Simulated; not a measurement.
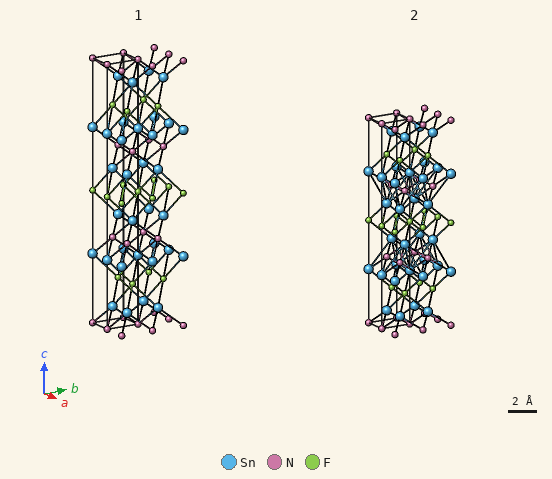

Two geometries of crystalline Sn2NF (a generated structure, set up in R-3m) (coarse preliminary run), drawn at one scale. One is the start of a relaxation, the other its converged end. A ball-and-stick model of the conventional cell (3 times the calculation's cell), repeated 2 × 2 × 1 with one cell outlined, seen slightly off an axis. Lengths and directions refer to the drawn axes.

Level of theory: DFT PBEsol, scalar-relativistic, plane waves, PAW. (plane-wave cutoff 420 eV; k-point mesh 9 × 9 × 9; occupations gaussian; smearing width 0.1 eV; no spin polarisation; cell and atoms relaxed; force threshold 0.05 eV/Å; at most 80 steps)

**Which of the two is the end point?**

Structure 1 is the relaxed one. Over 9 accepted moves (12 points after the start) the energy falls by 1590 meV per atom. Largest force component: 4.4 eV/Å at the start, 0.044 eV/Å at the end. The pressure goes from 118.87 to −0.04 GPa. At 3 points the geometry stayed and the basis and grid were re-selected for the new cell (energy shift of 114 meV per atom at most each time). No atom moves by more than 0.005 Å relative to the cell. Cell: a = b 3.106 → 3.425 Å (+10.2 %), c 15.311 → 19.773 Å (+29.1 %). Volume +57.0 %. Among the contacts that change: Sn–Sn 2.840 → 3.470 Å, F–Sn 2.307 → 2.721 Å, N–Sn 2.105 → 2.438 Å. Bond angles that change, for instance: Sn–N–Sn 84.9° → 90.8°, Sn–N–Sn 95.1° → 89.2°, N–Sn–N 95.1° → 89.2°. The space group stays R-3m (No. 166).

Time and hardware: the PBEsol cell relaxation behind this (4 atoms in its input) took 77 s of wall time on one thread (processor not recorded). The program was a development build.
